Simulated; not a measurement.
## Molecular dynamics of SnHCl₃ (part 1 of 3)

System: SnHCl₃.
Method: RKS PBE/def2-SVP.

It belongs to a series of runs on one base structure; here: dynamics from the start. Figures and captions count atoms from 1; the log counts them from 0 in places.

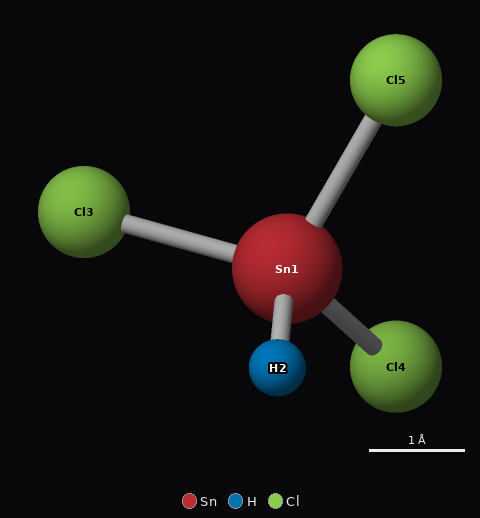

*The structure as given in the input (ball-and-stick view, seen at an oblique angle; atoms are numbered from 1 in the order of the input). Sticks mark near contacts.*

Bond lengths as drawn: Cl–Sn 2.35 Å and H–Sn 1.72 Å.

### The input
```yaml
crystal:
  periodic: [false, false, false]
  atoms:
    - { symbol: Sn, position_ang: [0.000399, 0.0, 0.032508] }
    - { symbol: H, position_ang: [0.000413, 0.0, 1.750526] }
    - { symbol: Cl, position_ang: [2.193779, 0.0, -0.816436] }
    - { symbol: Cl, position_ang: [-1.096095, 1.899398, -0.817049] }
    - { symbol: Cl, position_ang: [-1.096095, -1.899398, -0.817049] }
basis:
  gaussian: { orbitals: def2-SVP }
hamiltonian:
  xc: pbe
md:
  timestep: 0.5
  n_steps: 166
  ensemble: nve
  temperature: 500.0
  initial_velocities: maxwell_boltzmann
  seed: 932295
```

Run as:
```bash
dft run input.yaml --threads 2 --pin off --max-ram 3072MiB --backend cpu --events-out ev --progress --plain --runs-dir out
```

### The program's output
```
Engine: dft, aarch64-unknown-linux-gnu
Functional definition: PBE
  parameter kappa = 0.804
  parameter beta = 0.06672455060314922
  exchange = pbe_x(kappa = kappa, mu = beta*pi^2/3)
  correlation = pbe_c(beta = beta)
934 factors; their error is unknown
mean field evaluation 1: about -43390.4244 eV, gradient 2.1e1 eV
mean field evaluation 2: about -43388.2470 eV, gradient 3.5e1 eV
mean field evaluation 4: about -43391.6490 eV, gradient 7.2e-1 eV
mean field evaluation 8: about -43391.6159 eV, gradient 4.7e-3 eV
mean field -43391.61593478 eV, -1594.6124737094 hartree, gradient 3.4e-5 eV, S^2 0.000000; 0 other end points of the search recorded, 0 dependent functions left out
the calculation of the forces begins
reference -43391.61597039 eV, -1594.6124750181 hartree; 37, 37 occupied and 48, 48 virtual orbitals, 934 factors
md step     0: t =     0.00 fs  T =   500.0 K  F+E_penalty+E_count = -43391.61593478 eV  E_kin = 0.193890 eV  conserved = -43391.42204478 eV  (25 SCF iters)
these checks for a lower state are left out or cut short: starts, cluster_reference, orbital_swaps, neighbouring_geometries, increment
934 factors; their error is unknown
mean field evaluation 16: about -43391.6505 eV, gradient 5.5e-1 eV
mean field -43391.61539671 eV, -1594.6124539357 hartree, gradient 5.8e-5 eV, S^2 0.000000; 0 other end points of the search recorded, 0 dependent functions left out
the calculation of the forces begins
reference -43391.61543233 eV, -1594.6124552447 hartree; 37, 37 occupied and 48, 48 virtual orbitals, 934 factors
md step     1: t =     0.50 fs  T =   498.6 K  F+E_penalty+E_count = -43391.61539671 eV  E_kin = 0.193355 eV  conserved = -43391.42204125 eV  (25 SCF iters)
[... from here on the SCF iterations and repeated set-up lines of each step are left out, up to the last step ...]
md step     2: t =     1.00 fs  T =   494.1 K  F+E_penalty+E_count = -43391.61364564 eV  E_kin = 0.191615 eV  conserved = -43391.42203057 eV  (25 SCF iters)
md step     3: t =     1.50 fs  T =   487.0 K  F+E_penalty+E_count = -43391.61084967 eV  E_kin = 0.188835 eV  conserved = -43391.42201453 eV  (25 SCF iters)
md step     4: t =     2.00 fs  T =   477.8 K  F+E_penalty+E_count = -43391.60726282 eV  E_kin = 0.185268 eV  conserved = -43391.42199528 eV  (25 SCF iters)
md step     5: t =     2.50 fs  T =   467.3 K  F+E_penalty+E_count = -43391.60319144 eV  E_kin = 0.181216 eV  conserved = -43391.42197500 eV  (25 SCF iters)
md step     6: t =     3.00 fs  T =   456.5 K  F+E_penalty+E_count = -43391.59895949 eV  E_kin = 0.177004 eV  conserved = -43391.42195569 eV  (25 SCF iters)
md step     7: t =     3.50 fs  T =   446.0 K  F+E_penalty+E_count = -43391.59487636 eV  E_kin = 0.172937 eV  conserved = -43391.42193904 eV  (25 SCF iters)
md step     8: t =     4.00 fs  T =   436.5 K  F+E_penalty+E_count = -43391.59120929 eV  E_kin = 0.169283 eV  conserved = -43391.42192639 eV  (25 SCF iters)
md step     9: t =     4.50 fs  T =   428.7 K  F+E_penalty+E_count = -43391.58816175 eV  E_kin = 0.166243 eV  conserved = -43391.42191855 eV  (21 SCF iters)
md step    10: t =     5.00 fs  T =   422.8 K  F+E_penalty+E_count = -43391.58585873 eV  E_kin = 0.163943 eV  conserved = -43391.42191622 eV  (20 SCF iters)
md step    11: t =     5.50 fs  T =   418.8 K  F+E_penalty+E_count = -43391.58433760 eV  E_kin = 0.162418 eV  conserved = -43391.42191944 eV  (21 SCF iters)
md step    12: t =     6.00 fs  T =   416.8 K  F+E_penalty+E_count = -43391.58354652 eV  E_kin = 0.161619 eV  conserved = -43391.42192794 eV  (25 SCF iters)
md step    13: t =     6.50 fs  T =   416.2 K  F+E_penalty+E_count = -43391.58334889 eV  E_kin = 0.161408 eV  conserved = -43391.42194106 eV  (25 SCF iters)
md step    14: t =     7.00 fs  T =   416.7 K  F+E_penalty+E_count = -43391.58353441 eV  E_kin = 0.161577 eV  conserved = -43391.42195774 eV  (25 SCF iters)
md step    15: t =     7.50 fs  T =   417.4 K  F+E_penalty+E_count = -43391.58383688 eV  E_kin = 0.161860 eV  conserved = -43391.42197651 eV  (25 SCF iters)
md step    16: t =     8.00 fs  T =   417.7 K  F+E_penalty+E_count = -43391.58395836 eV  E_kin = 0.161963 eV  conserved = -43391.42199553 eV  (25 SCF iters)
md step    17: t =     8.50 fs  T =   416.7 K  F+E_penalty+E_count = -43391.58359912 eV  E_kin = 0.161586 eV  conserved = -43391.42201268 eV  (25 SCF iters)
md step    18: t =     9.00 fs  T =   413.8 K  F+E_penalty+E_count = -43391.58249184 eV  E_kin = 0.160466 eV  conserved = -43391.42202570 eV  (25 SCF iters)
md step    19: t =     9.50 fs  T =   408.5 K  F+E_penalty+E_count = -43391.58043720 eV  E_kin = 0.158405 eV  conserved = -43391.42203249 eV  (23 SCF iters)
md step    20: t =    10.00 fs  T =   400.5 K  F+E_penalty+E_count = -43391.57733699 eV  E_kin = 0.155306 eV  conserved = -43391.42203140 eV  (25 SCF iters)
md step    21: t =    10.50 fs  T =   389.9 K  F+E_penalty+E_count = -43391.57321918 eV  E_kin = 0.151198 eV  conserved = -43391.42202160 eV  (23 SCF iters)
md step    22: t =    11.00 fs  T =   377.1 K  F+E_penalty+E_count = -43391.56824949 eV  E_kin = 0.146246 eV  conserved = -43391.42200348 eV  (24 SCF iters)
md step    23: t =    11.50 fs  T =   363.0 K  F+E_penalty+E_count = -43391.56272408 eV  E_kin = 0.140745 eV  conserved = -43391.42197869 eV  (24 SCF iters)
md step    24: t =    12.00 fs  T =   348.4 K  F+E_penalty+E_count = -43391.55704127 eV  E_kin = 0.135091 eV  conserved = -43391.42195048 eV  (24 SCF iters)
md step    25: t =    12.50 fs  T =   334.5 K  F+E_penalty+E_count = -43391.55165191 eV  E_kin = 0.129729 eV  conserved = -43391.42192279 eV  (24 SCF iters)
md step    26: t =    13.00 fs  T =   322.6 K  F+E_penalty+E_count = -43391.54699638 eV  E_kin = 0.125096 eV  conserved = -43391.42189992 eV  (24 SCF iters)
md step    27: t =    13.50 fs  T =   313.5 K  F+E_penalty+E_count = -43391.54343705 eV  E_kin = 0.121551 eV  conserved = -43391.42188566 eV  (18 SCF iters)
md step    28: t =    14.00 fs  T =   307.7 K  F+E_penalty+E_count = -43391.54120011 eV  E_kin = 0.119318 eV  conserved = -43391.42188235 eV  (18 SCF iters)
md step    29: t =    14.50 fs  T =   305.5 K  F+E_penalty+E_count = -43391.54033894 eV  E_kin = 0.118449 eV  conserved = -43391.42189038 eV  (18 SCF iters)
md step    30: t =    15.00 fs  T =   306.4 K  F+E_penalty+E_count = -43391.54072722 eV  E_kin = 0.118819 eV  conserved = -43391.42190818 eV  (21 SCF iters)
md step    31: t =    15.50 fs  T =   309.8 K  F+E_penalty+E_count = -43391.54208339 eV  E_kin = 0.120151 eV  conserved = -43391.42193252 eV  (24 SCF iters)
md step    32: t =    16.00 fs  T =   314.8 K  F+E_penalty+E_count = -43391.54402059 eV  E_kin = 0.122061 eV  conserved = -43391.42195927 eV  (25 SCF iters)
md step    33: t =    16.50 fs  T =   320.1 K  F+E_penalty+E_count = -43391.54611110 eV  E_kin = 0.124127 eV  conserved = -43391.42198424 eV  (25 SCF iters)
md step    34: t =    17.00 fs  T =   324.8 K  F+E_penalty+E_count = -43391.54795213 eV  E_kin = 0.125948 eV  conserved = -43391.42200396 eV  (25 SCF iters)
md step    35: t =    17.50 fs  T =   328.0 K  F+E_penalty+E_count = -43391.54922102 eV  E_kin = 0.127205 eV  conserved = -43391.42201615 eV  (25 SCF iters)
md step    36: t =    18.00 fs  T =   329.3 K  F+E_penalty+E_count = -43391.54971213 eV  E_kin = 0.127692 eV  conserved = -43391.42201992 eV  (25 SCF iters)
md step    37: t =    18.50 fs  T =   328.4 K  F+E_penalty+E_count = -43391.54935244 eV  E_kin = 0.127337 eV  conserved = -43391.42201563 eV  (24 SCF iters)
md step    38: t =    19.00 fs  T =   325.4 K  F+E_penalty+E_count = -43391.54819721 eV  E_kin = 0.126193 eV  conserved = -43391.42200468 eV  (24 SCF iters)
md step    39: t =    19.50 fs  T =   320.9 K  F+E_penalty+E_count = -43391.54640986 eV  E_kin = 0.124421 eV  conserved = -43391.42198888 eV  (24 SCF iters)
md step    40: t =    20.00 fs  T =   315.3 K  F+E_penalty+E_count = -43391.54423240 eV  E_kin = 0.122262 eV  conserved = -43391.42197057 eV  (24 SCF iters)
md step    41: t =    20.50 fs  T =   309.5 K  F+E_penalty+E_count = -43391.54195054 eV  E_kin = 0.119999 eV  conserved = -43391.42195178 eV  (24 SCF iters)
md step    42: t =    21.00 fs  T =   304.1 K  F+E_penalty+E_count = -43391.53985977 eV  E_kin = 0.117925 eV  conserved = -43391.42193452 eV  (24 SCF iters)
md step    43: t =    21.50 fs  T =   299.9 K  F+E_penalty+E_count = -43391.53823385 eV  E_kin = 0.116314 eV  conserved = -43391.42192028 eV  (24 SCF iters)
md step    44: t =    22.00 fs  T =   297.6 K  F+E_penalty+E_count = -43391.53729928 eV  E_kin = 0.115389 eV  conserved = -43391.42191030 eV  (21 SCF iters)
md step    45: t =    22.50 fs  T =   297.4 K  F+E_penalty+E_count = -43391.53721543 eV  E_kin = 0.115310 eV  conserved = -43391.42190537 eV  (21 SCF iters)
md step    46: t =    23.00 fs  T =   299.5 K  F+E_penalty+E_count = -43391.53806150 eV  E_kin = 0.116156 eV  conserved = -43391.42190585 eV  (20 SCF iters)
md step    47: t =    23.50 fs  T =   304.1 K  F+E_penalty+E_count = -43391.53982981 eV  E_kin = 0.117918 eV  conserved = -43391.42191171 eV  (21 SCF iters)
md step    48: t =    24.00 fs  T =   310.8 K  F+E_penalty+E_count = -43391.54242593 eV  E_kin = 0.120503 eV  conserved = -43391.42192265 eV  (21 SCF iters)
md step    49: t =    24.50 fs  T =   319.1 K  F+E_penalty+E_count = -43391.54567463 eV  E_kin = 0.123737 eV  conserved = -43391.42193785 eV  (25 SCF iters)
md step    50: t =    25.00 fs  T =   328.5 K  F+E_penalty+E_count = -43391.54933275 eV  E_kin = 0.127377 eV  conserved = -43391.42195610 eV  (25 SCF iters)
md step    51: t =    25.50 fs  T =   338.2 K  F+E_penalty+E_count = -43391.55310844 eV  E_kin = 0.131132 eV  conserved = -43391.42197595 eV  (25 SCF iters)
md step    52: t =    26.00 fs  T =   347.3 K  F+E_penalty+E_count = -43391.55668582 eV  E_kin = 0.134690 eV  conserved = -43391.42199550 eV  (25 SCF iters)
md step    53: t =    26.50 fs  T =   355.2 K  F+E_penalty+E_count = -43391.55975513 eV  E_kin = 0.137742 eV  conserved = -43391.42201266 eV  (25 SCF iters)
md step    54: t =    27.00 fs  T =   361.1 K  F+E_penalty+E_count = -43391.56204570 eV  E_kin = 0.140020 eV  conserved = -43391.42202534 eV  (25 SCF iters)
md step    55: t =    27.50 fs  T =   364.5 K  F+E_penalty+E_count = -43391.56335885 eV  E_kin = 0.141327 eV  conserved = -43391.42203169 eV  (25 SCF iters)
md step    56: t =    28.00 fs  T =   365.1 K  F+E_penalty+E_count = -43391.56359657 eV  E_kin = 0.141566 eV  conserved = -43391.42203043 eV  (25 SCF iters)
md step    57: t =    28.50 fs  T =   363.0 K  F+E_penalty+E_count = -43391.56278081 eV  E_kin = 0.140760 eV  conserved = -43391.42202120 eV  (25 SCF iters)
md step    58: t =    29.00 fs  T =   358.6 K  F+E_penalty+E_count = -43391.56105835 eV  E_kin = 0.139054 eV  conserved = -43391.42200480 eV  (25 SCF iters)
md step    59: t =    29.50 fs  T =   352.5 K  F+E_penalty+E_count = -43391.55868723 eV  E_kin = 0.136704 eV  conserved = -43391.42198322 eV  (25 SCF iters)
md step    60: t =    30.00 fs  T =   345.7 K  F+E_penalty+E_count = -43391.55600435 eV  E_kin = 0.134045 eV  conserved = -43391.42195977 eV  (25 SCF iters)
md step    61: t =    30.50 fs  T =   338.9 K  F+E_penalty+E_count = -43391.55337586 eV  E_kin = 0.131438 eV  conserved = -43391.42193822 eV  (25 SCF iters)
md step    62: t =    31.00 fs  T =   333.2 K  F+E_penalty+E_count = -43391.55113852 eV  E_kin = 0.129216 eV  conserved = -43391.42192209 eV  (24 SCF iters)
md step    63: t =    31.50 fs  T =   329.1 K  F+E_penalty+E_count = -43391.54954309 eV  E_kin = 0.127629 eV  conserved = -43391.42191436 eV  (24 SCF iters)
md step    64: t =    32.00 fs  T =   327.0 K  F+E_penalty+E_count = -43391.54870974 eV  E_kin = 0.126793 eV  conserved = -43391.42191641 eV  (20 SCF iters)
md step    65: t =    32.50 fs  T =   326.7 K  F+E_penalty+E_count = -43391.54860688 eV  E_kin = 0.126679 eV  conserved = -43391.42192781 eV  (25 SCF iters)
md step    66: t =    33.00 fs  T =   327.8 K  F+E_penalty+E_count = -43391.54905736 eV  E_kin = 0.127111 eV  conserved = -43391.42194647 eV  (25 SCF iters)
md step    67: t =    33.50 fs  T =   329.6 K  F+E_penalty+E_count = -43391.54977094 eV  E_kin = 0.127802 eV  conserved = -43391.42196899 eV  (25 SCF iters)
md step    68: t =    34.00 fs  T =   331.1 K  F+E_penalty+E_count = -43391.55039572 eV  E_kin = 0.128404 eV  conserved = -43391.42199167 eV  (24 SCF iters)
md step    69: t =    34.50 fs  T =   331.5 K  F+E_penalty+E_count = -43391.55057677 eV  E_kin = 0.128566 eV  conserved = -43391.42201091 eV  (24 SCF iters)
md step    70: t =    35.00 fs  T =   330.1 K  F+E_penalty+E_count = -43391.55001162 eV  E_kin = 0.127988 eV  conserved = -43391.42202402 eV  (24 SCF iters)
md step    71: t =    35.50 fs  T =   326.1 K  F+E_penalty+E_count = -43391.54849239 eV  E_kin = 0.126463 eV  conserved = -43391.42202953 eV  (24 SCF iters)
md step    72: t =    36.00 fs  T =   319.5 K  F+E_penalty+E_count = -43391.54592970 eV  E_kin = 0.123903 eV  conserved = -43391.42202719 eV  (24 SCF iters)
md step    73: t =    36.50 fs  T =   310.3 K  F+E_penalty+E_count = -43391.54235757 eV  E_kin = 0.120340 eV  conserved = -43391.42201785 eV  (24 SCF iters)
md step    74: t =    37.00 fs  T =   298.9 K  F+E_penalty+E_count = -43391.53792127 eV  E_kin = 0.115918 eV  conserved = -43391.42200300 eV  (24 SCF iters)
md step    75: t =    37.50 fs  T =   285.9 K  F+E_penalty+E_count = -43391.53285360 eV  E_kin = 0.110869 eV  conserved = -43391.42198466 eV  (24 SCF iters)
md step    76: t =    38.00 fs  T =   272.0 K  F+E_penalty+E_count = -43391.52744377 eV  E_kin = 0.105479 eV  conserved = -43391.42196495 eV  (24 SCF iters)
md step    77: t =    38.50 fs  T =   258.0 K  F+E_penalty+E_count = -43391.52200421 eV  E_kin = 0.100058 eV  conserved = -43391.42194583 eV  (25 SCF iters)
md step    78: t =    39.00 fs  T =   244.8 K  F+E_penalty+E_count = -43391.51683906 eV  E_kin = 0.094910 eV  conserved = -43391.42192902 eV  (25 SCF iters)
md step    79: t =    39.50 fs  T =   232.9 K  F+E_penalty+E_count = -43391.51221662 eV  E_kin = 0.090301 eV  conserved = -43391.42191598 eV  (25 SCF iters)
md step    80: t =    40.00 fs  T =   222.9 K  F+E_penalty+E_count = -43391.50834679 eV  E_kin = 0.086439 eV  conserved = -43391.42190747 eV  (21 SCF iters)
md step    81: t =    40.50 fs  T =   215.2 K  F+E_penalty+E_count = -43391.50536580 eV  E_kin = 0.083462 eV  conserved = -43391.42190421 eV  (18 SCF iters)
md step    82: t =    41.00 fs  T =   210.0 K  F+E_penalty+E_count = -43391.50332610 eV  E_kin = 0.081420 eV  conserved = -43391.42190640 eV  (18 SCF iters)
md step    83: t =    41.50 fs  T =   207.0 K  F+E_penalty+E_count = -43391.50219326 eV  E_kin = 0.080279 eV  conserved = -43391.42191384 eV  (18 SCF iters)
md step    84: t =    42.00 fs  T =   206.1 K  F+E_penalty+E_count = -43391.50184915 eV  E_kin = 0.079923 eV  conserved = -43391.42192595 eV  (24 SCF iters)
md step    85: t =    42.50 fs  T =   206.7 K  F+E_penalty+E_count = -43391.50210150 eV  E_kin = 0.080160 eV  conserved = -43391.42194175 eV  (25 SCF iters)
md step    86: t =    43.00 fs  T =   208.2 K  F+E_penalty+E_count = -43391.50270006 eV  E_kin = 0.080740 eV  conserved = -43391.42195989 eV  (25 SCF iters)
md step    87: t =    43.50 fs  T =   209.9 K  F+E_penalty+E_count = -43391.50335907 eV  E_kin = 0.081380 eV  conserved = -43391.42197865 eV  (25 SCF iters)
md step    88: t =    44.00 fs  T =   210.9 K  F+E_penalty+E_count = -43391.50378547 eV  E_kin = 0.081789 eV  conserved = -43391.42199599 eV  (25 SCF iters)
md step    89: t =    44.50 fs  T =   210.7 K  F+E_penalty+E_count = -43391.50371142 eV  E_kin = 0.081702 eV  conserved = -43391.42200963 eV  (25 SCF iters)
md step    90: t =    45.00 fs  T =   208.7 K  F+E_penalty+E_count = -43391.50292924 eV  E_kin = 0.080912 eV  conserved = -43391.42201770 eV  (25 SCF iters)
md step    91: t =    45.50 fs  T =   204.5 K  F+E_penalty+E_count = -43391.50132317 eV  E_kin = 0.079305 eV  conserved = -43391.42201841 eV  (25 SCF iters)
md step    92: t =    46.00 fs  T =   198.3 K  F+E_penalty+E_count = -43391.49889541 eV  E_kin = 0.076885 eV  conserved = -43391.42201085 eV  (25 SCF iters)
md step    93: t =    46.50 fs  T =   190.3 K  F+E_penalty+E_count = -43391.49577913 eV  E_kin = 0.073784 eV  conserved = -43391.42199551 eV  (25 SCF iters)
md step    94: t =    47.00 fs  T =   181.2 K  F+E_penalty+E_count = -43391.49223258 eV  E_kin = 0.070259 eV  conserved = -43391.42197341 eV  (25 SCF iters)
md step    95: t =    47.50 fs  T =   171.9 K  F+E_penalty+E_count = -43391.48861497 eV  E_kin = 0.066667 eV  conserved = -43391.42194757 eV  (25 SCF iters)
md step    96: t =    48.00 fs  T =   163.5 K  F+E_penalty+E_count = -43391.48534001 eV  E_kin = 0.063418 eV  conserved = -43391.42192203 eV  (26 SCF iters)
md step    97: t =    48.50 fs  T =   157.1 K  F+E_penalty+E_count = -43391.48281480 eV  E_kin = 0.060914 eV  conserved = -43391.42190090 eV  (25 SCF iters)
```

The PBE/def2-SVP dynamics run behind this (5 atoms in its input) took 2.9 min (wall time) on 2 threads of Arm Neoverse V2, with a peak memory of 0.12 GiB. The host was shared, so the time is rough. The program was a development build.
